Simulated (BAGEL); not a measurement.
# C2H5O− (SMILES [CH2-]OC) at 5 levels

We compute a comparison of 5 runs (HF/STO-3G, HF/3-21G, HF/def2-SVP, B3LYP/6-31G*, B3LYP/def2-SVPD) of C2H5O−. 

Program for the calculation: BAGEL 1.2.2.

4 further runs of the same task are left out: 2 that didn't finish, 2 set aside as unsound or not needed.

## Step 1: The system as given

C2H5O−: 8 atoms, total charge -1, spin state singlet. As SMILES, `[CH2-]OC`. The shape is that of a GFN2-xTB optimisation. This is one conformer, not always the lowest.

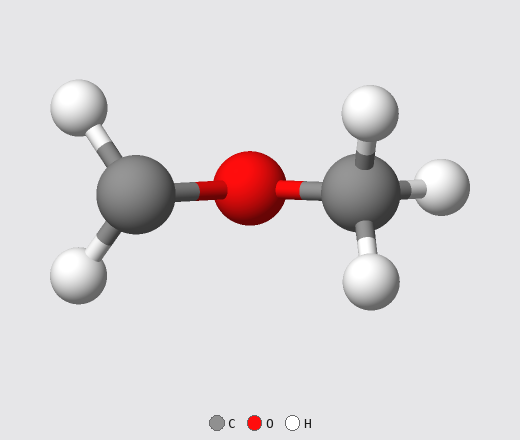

Viewed from a chosen angle; carbon grey, oxygen red, hydrogen white.

## Step 2: The energy at HF/STO-3G (run 1)

Contents of input.json:

```json
{ "bagel": [

{
  "title": "molecule",
  "basis": "sto-3g",
  "df_basis": "qzvpp-jkfit",
  "angstrom": false,
  "geometry": [
    { "atom": "C", "xyz": [    -2.00176799,     1.34164886,    -0.77962541 ] },
    { "atom": "O", "xyz": [     0.47246933,    -0.09669729,    -1.24417678 ] },
    { "atom": "C", "xyz": [     1.39571392,    -1.00888698,     0.99316446 ] },
    { "atom": "H", "xyz": [    -3.32856360,     0.40162349,    -2.18151874 ] },
    { "atom": "H", "xyz": [    -1.59970986,     3.22876716,    -1.72167278 ] },
    { "atom": "H", "xyz": [     1.79429496,     0.50484033,     2.38581703 ] },
    { "atom": "H", "xyz": [     3.18375388,    -2.02117547,     0.61860185 ] },
    { "atom": "H", "xyz": [     0.08380935,    -2.35010120,     1.92942927 ] }
  ]
},

{ "title": "hf", "charge": -1, "df": false },

{ "title": "print", "file": "orbitals.molden", "orbitals": true }

]}
```

On the command line:

```console
$ BAGEL_NUM_THREADS=1 BAGEL input.json > input.out
```

Log:

```text
* using 1 threads per process

  ===============================================================
  ===============================================================

  *** Geometry ***

  { "atom" : "C", "xyz" : [     -2.001768,      1.341649,     -0.779625 ] },
  { "atom" : "O", "xyz" : [      0.472469,     -0.096697,     -1.244177 ] },
  { "atom" : "C", "xyz" : [      1.395714,     -1.008887,      0.993164 ] },
[... 4 lines of this table left out ...]
  { "atom" : "H", "xyz" : [      0.083809,     -2.350101,      1.929429 ] },

  Number of auxiliary basis functions:      317

  Since a DF basis is specified, we compute 2- and 3-index integrals:
    o Being stored without compression. Storage requirement is 0.001 GB

  Number of basis functions:       20
  Number of electrons      :       25

    * METHOD: MOLECULE                             0.13

  *** RHF ***

  === Nuclear Repulsion ===
    75.0157367532

      * DIIS with orbital gradients will be used.

  === RHF iteration (sto-3g) ===
      0       -151.16259915          0.02818855           0.05
      1       -151.26622726          0.00647966           0.04
      2       -151.27487918          0.00196141           0.05
[... 8 lines of this table left out ...]
     11       -151.27603744          0.00000000           0.04
    * SCF iteration converged.

    * Permanent dipole moment:
           (   -1.307849,     0.858535,    -0.404669) a.u.

    * METHOD: HF                                   0.61

    * METHOD: PRINT                                0.00

  ===============================================================
```

Run time: 1.4 s. Hardware: 1 thread of Intel Xeon Platinum 8488C (Sapphire Rapids), shared host; peak memory 0.077 GiB.

## Step 3: The energy at HF/3-21G (run 2)

Contents of input.json:

```json
{ "bagel": [

{
  "title": "molecule",
  "basis": "3-21g",
  "df_basis": "qzvpp-jkfit",
  "angstrom": "true",
  "geometry": [
    { "atom": "C", "xyz": [   -1.059290,    0.709970,   -0.412560 ] },
    { "atom": "O", "xyz": [    0.250020,   -0.051170,   -0.658390 ] },
    { "atom": "C", "xyz": [    0.738580,   -0.533880,    0.525560 ] },
    { "atom": "H", "xyz": [   -1.761400,    0.212530,   -1.154410 ] },
    { "atom": "H", "xyz": [   -0.846530,    1.708590,   -0.911070 ] },
    { "atom": "H", "xyz": [    0.949500,    0.267150,    1.262520 ] },
    { "atom": "H", "xyz": [    1.684770,   -1.069560,    0.327350 ] },
    { "atom": "H", "xyz": [    0.044350,   -1.243620,    1.021010 ] }
  ]
},
{
  "title": "hf",
  "charge": -1,
  "df": "false"
},
{
  "title": "print",
  "file": "orbitals.molden",
  "orbitals": "true"
}

]}
```

On the command line:

```console
$ BAGEL_NUM_THREADS=1 BAGEL input.json > input.out
```

Log:

```text
* using 1 threads per process

  ===============================================================
  ===============================================================

  *** Geometry ***

  { "atom" : "C", "xyz" : [     -2.001768,      1.341649,     -0.779625 ] },
  { "atom" : "O", "xyz" : [      0.472469,     -0.096697,     -1.244177 ] },
  { "atom" : "C", "xyz" : [      1.395714,     -1.008887,      0.993164 ] },
[... 4 lines of this table left out ...]
  { "atom" : "H", "xyz" : [      0.083809,     -2.350101,      1.929429 ] },

  Number of auxiliary basis functions:      317

  Since a DF basis is specified, we compute 2- and 3-index integrals:
    o Being stored without compression. Storage requirement is 0.003 GB

  Number of basis functions:       37
  Number of electrons      :       25

    * METHOD: MOLECULE                             0.12

  *** RHF ***

  === Nuclear Repulsion ===
    75.0157367186

      * DIIS with orbital gradients will be used.

  === RHF iteration (3-21g) ===
      0       -149.64304763          0.04364337           0.05
      1       -152.15954739          0.05286595           0.05
      2       -152.42911829          0.01882877           0.05
[... 11 lines of this table left out ...]
     14       -152.49866650          0.00000001           0.04
    * SCF iteration converged.

    * Permanent dipole moment:
           (   -1.229897,     0.806788,    -0.389879) a.u.

    * METHOD: HF                                   0.79

    * METHOD: PRINT                                0.01

  ===============================================================
```

Run time: 1.5 s. Hardware: 1 thread of Intel Xeon Platinum 8488C (Sapphire Rapids), shared host; peak memory 0.077 GiB.

Runs 3 to 4 aren't shown in full; the table further down has their settings and results.

## Step 4: The energy at B3LYP/def2-SVPD (density fitting with qzvpp-jkfit) (run 5)

input.json: that of step 3 with these lines changed.

```diff
@@ -4,5 +4,5 @@
   "title": "molecule",
-  "basis": "3-21g",
+  "basis": "def2-svpd.json",
   "df_basis": "qzvpp-jkfit",
-  "angstrom": "true",
+  "angstrom": true,
   "geometry": [
@@ -18,12 +18,4 @@
 },
-{
-  "title": "hf",
-  "charge": -1,
-  "df": "false"
-},
-{
-  "title": "print",
-  "file": "orbitals.molden",
-  "orbitals": "true"
-}
+{ "title": "ks", "xc_func": "b3lyp", "charge": -1 },
+{ "title": "print", "file": "orbitals.molden", "orbitals": true }
```

The basis set def2-SVPD is read from a file made from the Basis Set Exchange's data (not shown).

On the command line:

```console
$ BAGEL_NUM_THREADS=1 BAGEL input.json > input.out
```

Log:

```text
* using 1 threads per process

  ===============================================================
  ===============================================================

  *** Geometry ***

  { "atom" : "C", "xyz" : [     -2.001768,      1.341649,     -0.779625 ] },
  { "atom" : "O", "xyz" : [      0.472469,     -0.096697,     -1.244177 ] },
  { "atom" : "C", "xyz" : [      1.395714,     -1.008887,      0.993164 ] },
[... 4 lines of this table left out ...]
  { "atom" : "H", "xyz" : [      0.083809,     -2.350101,      1.929429 ] },

  Number of auxiliary basis functions:      317

  Since a DF basis is specified, we compute 2- and 3-index integrals:
    o Being stored without compression. Storage requirement is 0.027 GB

  Number of basis functions:      103
  Number of electrons      :       25

    * METHOD: MOLECULE                             0.26

  *** Kohn-Sham DFT ***

    * Removing 13329 points whose weight is below 1.00e-10
    * Grid points: 105919

  === Nuclear Repulsion ===
    75.0157367186

       - DIIS with orbital gradients will be used.

  === KS iteration (b3lyp / def2-svpd.json) ===
      0       -129.86121585          0.11706770           1.02
      1       -112.88265572          0.12186291           0.54
      2       -123.04924771          0.14480316           0.82
[... 19 lines of this table left out ...]
     22       -154.25111145          0.00000000           0.71
    * SCF iteration converged.

    * Permanent dipole moment:
           (   -1.262085,     0.783361,    -0.118057) a.u.

    * METHOD: KS                                  17.53

    * METHOD: PRINT                                0.04

  ===============================================================
```

Wall time 19 s (1 thread of Intel Xeon Platinum 8488C (Sapphire Rapids), shared host); peak memory 0.48 GiB.

## Step 5: All runs side by side

| run | level | integral approximation | task | energy (Eh) | HOMO energy (eV) | LUMO energy (eV) | HOMO–LUMO gap (eV) | wall time |
| --- | --- | --- | --- | --- | --- | --- | --- | --- |
| 1 | HF/STO-3G | none | energy | -151.276037 | 3.18 | 23.62 | 20.44 | 1.4 s |
| 2 | HF/3-21G | none | energy | -152.498667 | -0.54 | 12.97 | 13.51 | 1.5 s |
| 3 | HF/def2-SVP | none | energy | -153.247577 | -1.12 | 9.93 | 11.05 | 6.3 s |
| 4 | B3LYP/6-31G* (density fitting with qzvpp-jkfit, spherical functions) | qzvpp-jkfit | gradient | -154.315872 | – | – | – | 16 s |
| 5 | B3LYP/def2-SVPD (density fitting with qzvpp-jkfit) | qzvpp-jkfit | energy | -154.251111 | 1.40 | 4.71 | 3.31 | 19 s |

## Step 6: What came out

| quantity | value |
| --- | --- |
| run 5: total energy | -154.25111 Eh |
| run 5: HOMO energy | 1.40 eV |
| run 5: LUMO energy | 4.71 eV |
| run 5: HOMO–LUMO gap (to an unbound level, set by the basis) | 3.31 eV |

Over runs 1, 2, 3, 5 the HOMO–LUMO gap runs from 3.31 eV (B3LYP/def2-SVPD) to 20.44 eV (HF/STO-3G). The two ends differ in method and basis. The empty levels of an anion lie above zero and hang on the basis. In runs 1, 5 the HOMO lies above zero, so the outermost electron may be held by the basis alone. In run 1 the basis is minimal, so the values are rough. All runs together took 44 s, the longest 19 s.
